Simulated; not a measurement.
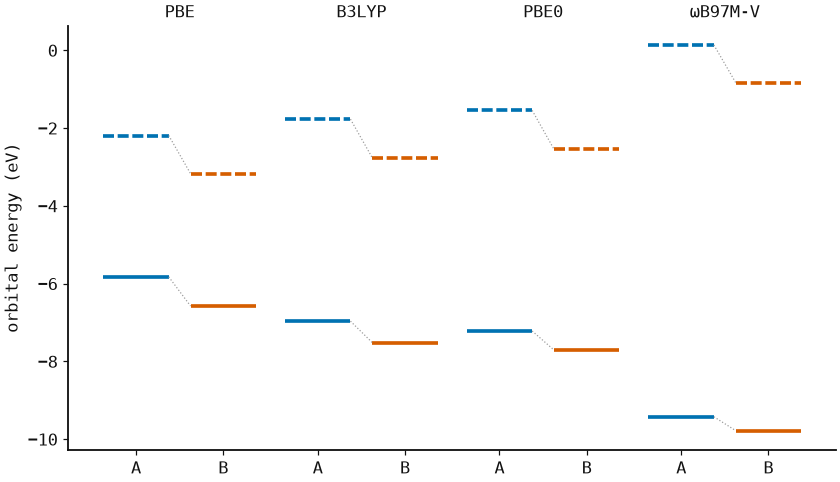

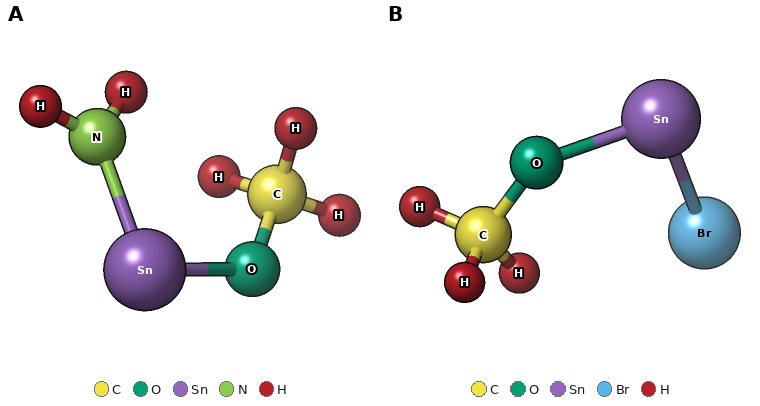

One change: A, CH₅NOSn (SMILES C[O][Sn][NH2]), becomes B, CH₃BrOSn (SMILES C[O][Sn][Br]). NH₂ on Sn is replaced by Br. HOMO (solid) and LUMO (dashed) computed in def2-TZVPP at PBE0-D4/def2-TZVP geometries, both minima by their frequencies, gas phase. Empty levels above zero depend strongly on the basis.

**What does the change do to HOMO and LUMO?**

PBE: the HOMO falls by 0.75 eV, the LUMO falls by 0.98 eV, and the separation goes from 3.63 to 3.40 eV. B3LYP: the HOMO falls by 0.55 eV, the LUMO falls by 0.99 eV, and the separation goes from 5.19 to 4.75 eV. PBE0: the HOMO falls by 0.49 eV, the LUMO falls by 1.00 eV, and the separation goes from 5.67 to 5.16 eV. ωB97M-V: the HOMO falls by 0.36 eV, the LUMO falls by 0.97 eV, and the separation goes from 9.56 to 8.95 eV.

**Do the functionals agree on the effect?**

They agree on the direction for both levels; the HOMO shift lies between −0.75 and −0.36 eV and the LUMO shift between −1.00 and −0.97 eV, while the separations themselves differ by up to 5.9 eV between functionals.

Note: core potentials past krypton; spin-orbit coupling is left out, and with Sn it can shift these values; one conformer of each flexible molecule.
